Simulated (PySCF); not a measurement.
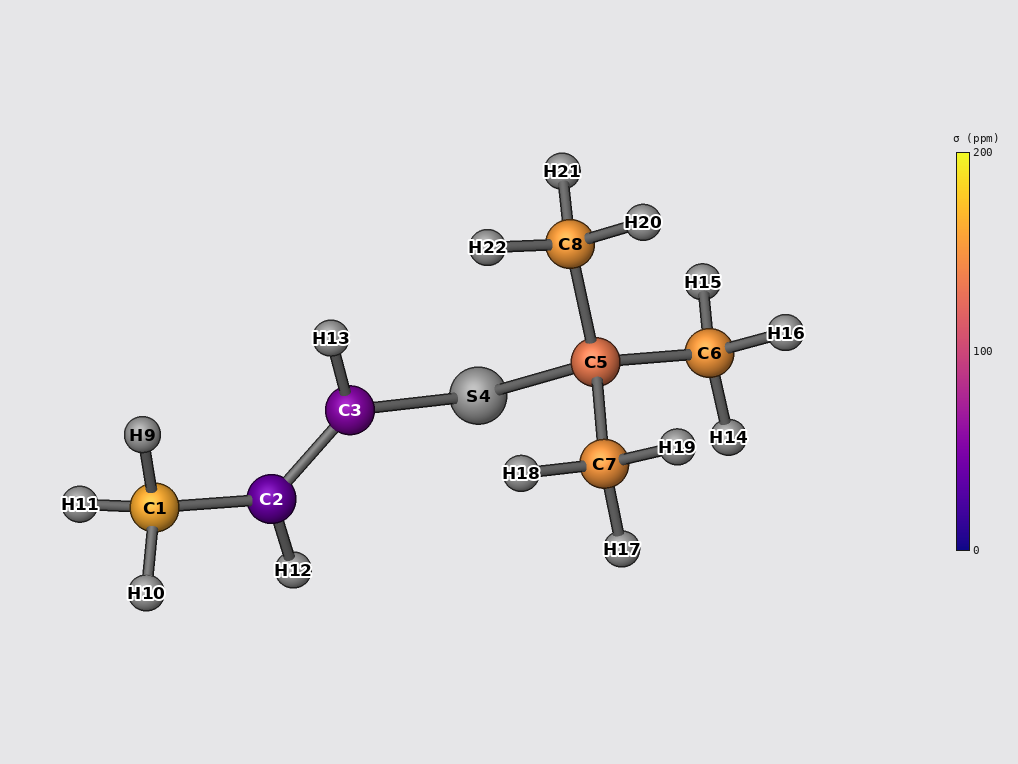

Atoms are coloured by their isotropic NMR shieldings (C only, the others grey). Computed geometry: PBE0-D3(BJ)/def2-SVP optimisation. No frequency run is at hand to confirm it as a minimum. Method: GIAO PBE0/pcSseg-1 NMR shielding, non-relativistic, IEF-PCM dimethylsulfoxide (PySCF 2.14.0).

Q: Which C atom is the most shielded (lowest chemical shift)?

A: C1 (163.4 ppm).

Q: Which C atom is the least shielded (highest chemical shift)?

A: C2 (41.0 ppm).

Q: How wide is the range of C shifts?

A: 122.4 ppm.

List the isotropic NMR shieldings of the C atoms.

```csv
atom,σ (ppm)
C1,163.4
C2,41.0
C3,54.3
C5,135.9
C6,153.6
C7,151.9
C8,154.8
```

Run time: the PBE0/pcSseg-1 NMR shielding run behind this (22 atoms in its input) needed 38 s on one thread of Arm Neoverse V1, with a peak memory of 1.2 GiB. The host was shared with other jobs, which can slow a run.
